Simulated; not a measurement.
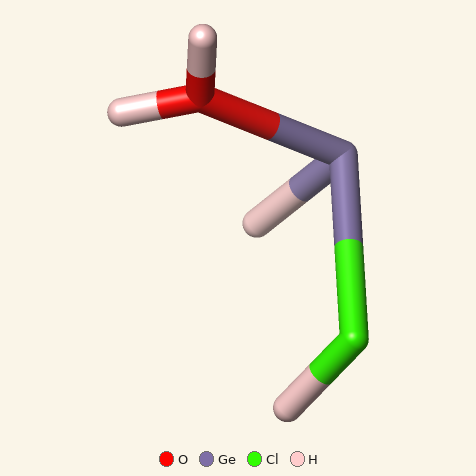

State: charge +1, singlet. Computed geometry: PBE0-D4/def2-TZVP optimisation. No frequency run is at hand to confirm it as a minimum. Level of theory: RKS PBE0-D4/def2-TZVPP.

### Give the HOMO energy (Kohn–Sham orbital) at this level.

−12.50 eV.

### Give the HOMO–LUMO gap at this level.

5.95 eV.

### What is the dispersion correction?

−9.0 kJ/mol.

The PBE0-D4/def2-TZVPP run behind this (7 atoms in its input) needed 2.8 s of wall time on 2 threads of Arm Neoverse V1. The host was shared, so the time is rough. The program was a development build.
